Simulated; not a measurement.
## Run report: In, single-point calculation

In (P6₃/mmc, 2 atoms in the cell), set up with DFT, PBEsol, all-electron datasets made for the crystal.

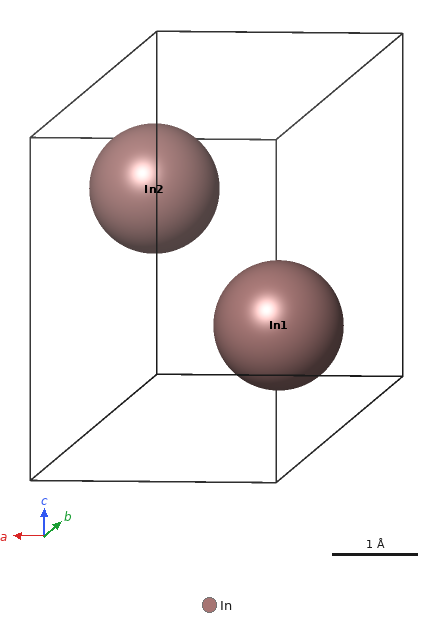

*The input geometry (spheres-only view of the cell of the calculation, seen at an oblique angle; atoms are numbered from 1 in the order of the input). An atom can appear more than once, as a periodic image.*

**The input**
```yaml
crystal:
  lattice:
    - [2.9259147184, 0.0, 0.0]
    - [-1.4629573592, 2.5339164755, 0.0]
    - [0.0, 0.0, 4.7283030805]
  atoms:
    - { symbol: In, position: [0.3333333333, 0.6666666667, 0.25], spin: 1.0 }
    - { symbol: In, position: [0.6666666667, 0.3333333333, 0.75], spin: 1.0 }
kpoints:
  mp_grid: { grid: [13, 13, 7] }
scf:
  occupations: { method: fermi_dirac, width: 0.1 }
hamiltonian:
  xc: pbesol
  pseudopotentials: { kind: all_electron, datasets: crystal }
output:
  forces: true
  stress: true
  eigenvalues: true
basis:
  xc_grid: 2
magnetization:
  spin_polarized: true
accuracy: high
```

Hardware: 1 thread of Arm Neoverse V1, 112 GiB of memory available, shared host.

Launched with:
```bash
dft run input.yaml --threads 1 --pin off --max-ram 2048MiB --backend cpu --events-out ev --progress --plain --runs-dir out
```

**Log**
```
Error: hamiltonian.pseudopotentials.datasets: crystal, beside a feature not held to (accuracy, as the run sets its own cutoffs) — the datasets of this kind: all_electron run are made for its crystal, and no such run has been held to what stands beside, or a reason given rules it out; change each as told or leave it out, or set another kind (and leave the keys of all_electron out)
```

**What the run reported**

| quantity | value |
| --- | --- |
| outcome | refused by the program |
| space group (tolerance 0.01 Å) | P6₃/mmc (194) |

**What went wrong**

Settings chosen away from the usual ones: basis.xc_grid = 2, magnetization = {"spin_polarized": true}, accuracy = "high". The program refused the input: “hamiltonian.pseudopotentials.datasets: crystal, beside a feature not held to (accuracy, as the run sets its own cutoffs) — the datasets of this kind: all_electron run are made for its crystal, and no such run has been held to what stands beside, or a reason given rules it out …”

The run behind this (2 atoms in its input) lasted 0.04 s of wall time on one thread of Arm Neoverse V1. The machine was shared with other jobs. The program was a development build.
